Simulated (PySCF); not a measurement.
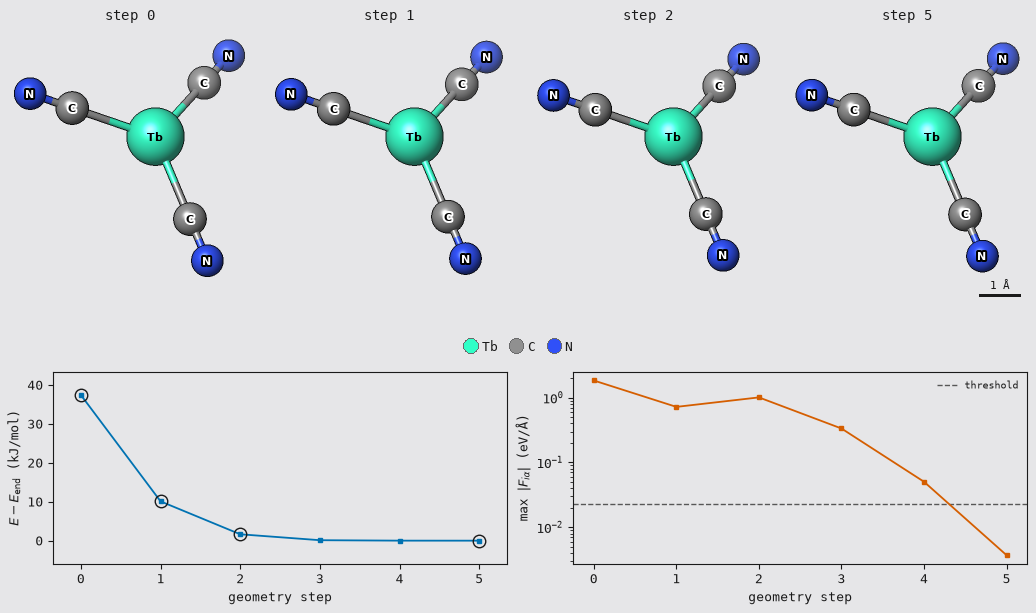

Frames of a relaxation of TbC3N3 (charge +1), marked on the history of the run. The picture is a ball-and-stick view, seen from a free direction.

Method: PySCF, RKS PBE0, Tb lcecp-2-SVP with ECP53, C def2-SVP, N def2-SVP; non-relativistic Hamiltonian with scalar-relativistic core potentials; density fitting.

The input:
```
mol = gto.M(atom='''
Tb     0.00000     0.00000    -0.00000
C      2.31797     0.00002    -0.00000
N      3.48800     0.00004    -0.00000
C     -1.15901     2.00741     0.00000
N     -1.74403     3.02068     0.00000
C     -1.15897    -2.00744    -0.00000
N     -1.74397    -3.02072    -0.00000''',
    basis={'Tb': 'lcecp-2-SVP', 'C': 'def2-SVP', 'N': 'def2-SVP'},
    ecp={'Tb': 'lcecp-2-SVP'},
    charge=1, spin=0)
mf = dft.RKS(mol, xc='PBE0')
mf.grids.atom_grid = (50, 194)  # f atoms: at least (60, 302), unpruned
mf = mf.density_fit()  # Tb AutoAux, C def2-universal-JKFIT, N def2-universal-JKFIT
mf.conv_tol = 1e-08; mf.max_cycle = 55
mf.kernel(dm0)
# quasi-Newton relaxation in Cartesian coordinates to a largest gradient under 0.00045 Eh/bohr, steps kept in the point group
```

Run as
```bash
OMP_NUM_THREADS=2 python run.py
```

> What happens along the run?

Over 5 geometry steps the energy falls by 37.4 kJ/mol. Largest force component: 1.8 eV/Å at the start, 0.0037 eV/Å at the end. The largest moves after the best rigid fit, 0.13 Å, are those of C2, N3, C4, N5, C6 and N7. Largest moves by element: C 0.13 Å, N 0.13 Å. Tb stays in place. Among the contacts that change: Tb1–C2 2.318 → 2.189 Å. From step 0 to 1: C atoms move most (0.07 Å), energy −27.3 kJ/mol. From step 1 to 2: N atoms move most (0.09 Å), energy −8.46 kJ/mol. From step 2 to 5: N atoms move most (0.02 Å), energy −1.64 kJ/mol.

```json
{"step": "0", "E − E(0), kJ/mol": "0.00", "largest force component, eV/Å": "1.8407"}
{"step": "1", "E − E(0), kJ/mol": "-27.31", "largest force component, eV/Å": "0.7206"}
{"step": "2", "E − E(0), kJ/mol": "-35.77", "largest force component, eV/Å": "1.0093"}
{"step": "3", "E − E(0), kJ/mol": "-37.29", "largest force component, eV/Å": "0.3342"}
{"step": "4", "E − E(0), kJ/mol": "-37.40", "largest force component, eV/Å": "0.0503"}
{"step": "5", "E − E(0), kJ/mol": "-37.41", "largest force component, eV/Å": "0.0037"}
```

The PySCF run behind this (7 atoms in its input) needed 28 s of wall time on 2 threads of Arm Neoverse V1. The host was shared, so the time is rough.
